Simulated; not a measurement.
# Emission and its phonon sideband, S = 4.8

A model of a colour centre with displaced harmonic modes; the modes are chosen for illustration and stand for no material. The left panel shows four vibrations and how strongly an electronic transition excites each, the right one the spectrum that follows at 0 K. The transition without any vibration lies at 4.291 eV (dashed).

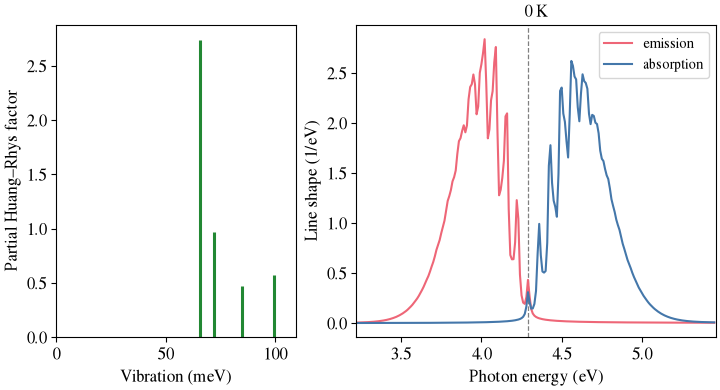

The Huang–Rhys factors add up to 4.76, the mean number of quanta that the transition leaves behind at low temperature. The mode at 65.7 meV carries the largest part of the relaxation energy, which is 0.35 eV in all. At absolute zero the zero-phonon line has a share exp(−4.76) = 0.0086 of the line shape, before the factor of the photon energy that emission and absorption add, so the spectrum is all sideband. Emission peaks at 4.020 eV and absorption at 4.560 eV, on either side of the zero-phonon line.

Unless a measurement is named, the values are calculated.

The run (sum-sidebands (post-processing)) took 0.72 s on 1 thread of Arm Neoverse N1, shared host.
